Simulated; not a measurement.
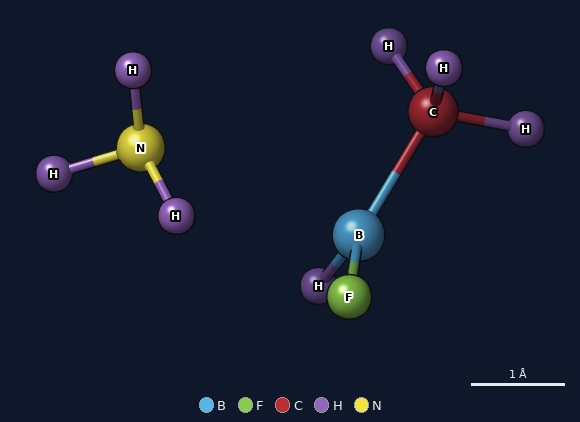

This is the input geometry for a relaxation of CH₇BFN. The picture is a ball-and-stick view, seen at a tilt.

The run was meant to prepare an end point of a later path (reaction) calculation, from a guessed geometry; whether the relaxed structure still is that end point isn't judged here.

Method: RKS B3LYP-D4/6-31G* in the program.

The input:
```yaml
crystal:
  periodic: [false, false, false]
  atoms:
    - { symbol: B, position_ang: [0.069789, -0.307788, -0.117021] }
    - { symbol: F, position_ang: [-0.040054, -0.49443, 1.201337] }
    - { symbol: C, position_ang: [1.483676, -0.276787, -0.790525] }
    - { symbol: H, position_ang: [1.703318, -1.255401, -1.247123] }
    - { symbol: H, position_ang: [1.508121, 0.456612, -1.6039] }
    - { symbol: H, position_ang: [2.28984, -0.049509, -0.08407] }
    - { symbol: H, position_ang: [-0.95638, -0.309287, -0.735069] }
    - { symbol: "N", position_ang: [-0.032485, 2.266079, 0.8261] }
    - { symbol: H, position_ang: [0.785851, 2.828959, 1.048834] }
    - { symbol: H, position_ang: [-0.835585, 2.888859, 0.836568] }
    - { symbol: H, position_ang: [-0.154491, 1.591093, 1.601969] }
basis:
  gaussian: { orbitals: "6-31G*" }
hamiltonian:
  xc: b3lyp
  dispersion: d4
relax:
  f_tol: 0.03
  max_steps: 50
```

Command:
```bash
dft run input.yaml --threads 1 --pin off --max-ram 2048MiB --backend cpu --events-out ev --progress --plain --runs-dir out
```

Predict the outcome.

After 13 accepted moves (15 points after the start) the energy has fallen by 0.579 eV. Largest force component: 0.72 eV/Å at the start, 0.012 eV/Å at the end. The line search rejected the trial steps at points 10, 12 of the run, counted from 0. The atom that moves furthest after the best rigid fit is H10 (1.20 Å). Largest moves by element: H 1.20 Å, N 0.56 Å, B 0.52 Å, C 0.32 Å, F 0.31 Å. Near-neighbour distances that change, for instance: B1–N8 2.743 → 1.708 Å, B1–F2 1.336 → 1.400 Å, B1–C3 1.566 → 1.605 Å, B1–H7 1.198 → 1.218 Å. New bonds form, among them: B1–N8 (2.74 → 1.71 Å). Among the angles between lasting bonds that change: C3–B1–H7 123.5° → 116.2°, F2–B1–C3 120.1° → 114.9°, B1–C3–H5 110.6° → 113.3°. Cost: 43 s on 1 thread of Arm Neoverse V2 (shared host), peak memory 0.17 GiB.

The structure at the end:

```xyz
11

B     0.0870    0.1070    0.1891
F     0.1722   -0.6027    1.3925
C     1.3940    0.0258   -0.7383
H     1.5121   -0.9927   -1.1301
H     1.3482    0.6892   -1.6148
H     2.3235    0.2583   -0.1945
H    -0.9834   -0.0196   -0.3789
N     0.0060    1.7167    0.7540
H     0.8700    1.9690    1.2383
H    -0.1465    2.3850   -0.0017
H    -0.7615    1.8024    1.4215
```

After the run, drawn alike:

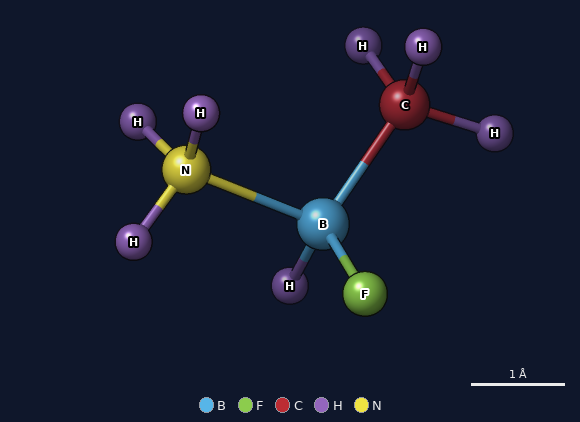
